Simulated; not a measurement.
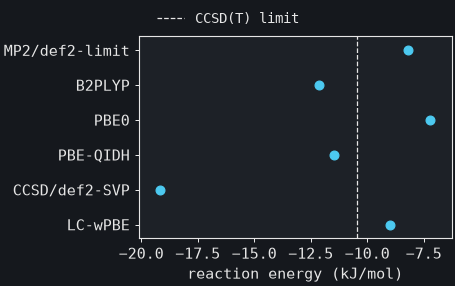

Electronic reaction energy of SiICl₃ (Cl[Si](Cl)(Cl)I) + C₂H₇BSi (CB1C[SiH2]1) → CH₃Cl₃Si (C[Si](Cl)(Cl)Cl) + CH₄BISi (IB1C[SiH2]1) (SMILES in brackets) at several levels (functionals in def2-TZVPP unless a basis is named), isolated molecules at PBE0-D4 triple-zeta geometries, minima by their frequencies, no zero-point or thermal terms. The line is frozen-core CCSD(T) at the basis limit (MP2 extrapolated from triple and quadruple zeta, plus CCSD(T) less MP2 in a smaller set). B2PLYP and PBE-QIDH hold a correlation term that converges slowly with the basis, so part of the distance to the limit is basis error. No dispersion term is added to B2PLYP and PBE-QIDH. The distance of CCSD/def2-SVP to the limit includes basis error. Core potentials past Kr. The limit lies 8.0 kJ/mol from CCSD(T)/def2-TZVPP, so the line itself is uncertain by a part of that.

What range do the values span, the line included?

From −19.2 kJ/mol (CCSD/def2-SVP) to −7.2 kJ/mol (PBE0).

Give the values.

```csv
level,kJ/mol,less CCSD(T) limit
MP2/def2-limit,−8.2,2.2
B2PLYP,−12.1,−1.7
PBE0,−7.2,3.2
PBE-QIDH,−11.5,−1.0
CCSD/def2-SVP,−19.2,−8.7
LC-wPBE,−9.0,1.4
CCSD(T) limit,−10.5,0.0
```

Known limits of this run: outer-core shells are correlated without core-valence functions, which makes the correlated values less sure; spin-orbit coupling is left out, and with I it can shift these values.
